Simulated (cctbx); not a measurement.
# Bonding in the diffraction of TiS₂

TiS₂, trigonal, space group P3̄m1 (No. 164); a = 3.414 Å and c = 6.196 Å. Static structure factors of the conventional cell, from a PBE density from GPAW (a 450 eV cutoff and 6 × 6 × 3 k-points), are set against those of free spherical atoms at the same places. The cell and the atoms were relaxed with PBE first. The right panel gives the relative changes of the structure factors for X-rays and for electrons, without the weakest reflections.

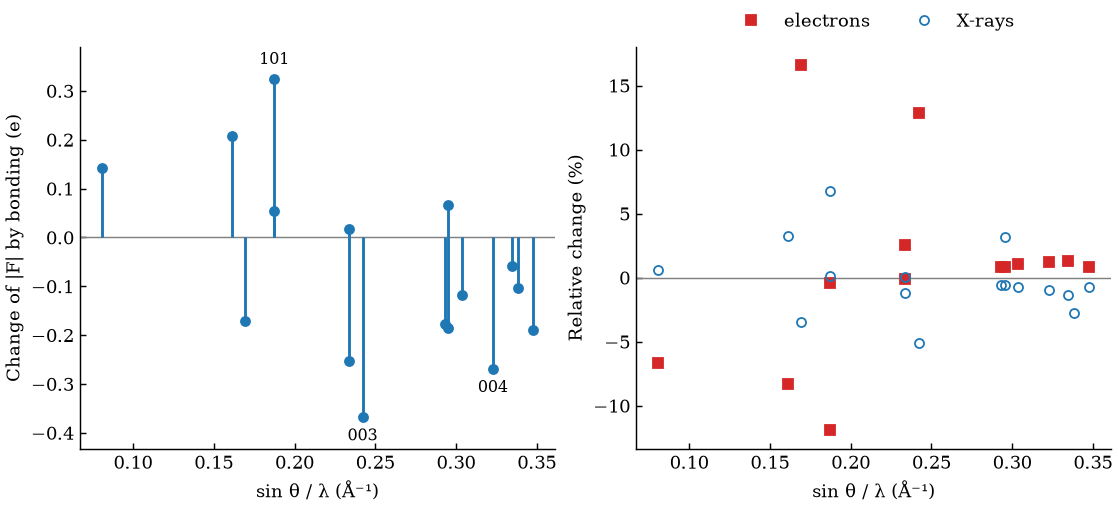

Among the reflections shown the largest change is on 003: |F| goes from 7.22 to 6.86 e, a change of −5.1 %. Electrons feel the nuclei and the electrons together, and at low angles the two nearly cancel, so the same change of density weighs more: for electrons the structure factor of 100 changes by 16.6 %, for X-rays by −3.4 %.

Unless a measurement is named, the values are calculated.

Wall times in the study that this comes from, which may hold more runs than are used here (TiS2), on shared hosts:

| program | run | level | atoms | k-mesh | cutoff | hardware | wall time |
| --- | --- | --- | --- | --- | --- | --- | --- |
| GPAW | SCF and density | PBE | 3 | 6×6×3 | 450 eV | 4 MPI ranks of Arm Neoverse V2 | 5.1 s |
| cctbx | structure factors | – | – | – | – | 1 thread of Arm Neoverse V2 | 0.24 s |

Each time is that of one step. Some steps read the files of earlier runs, which need not all be listed here.
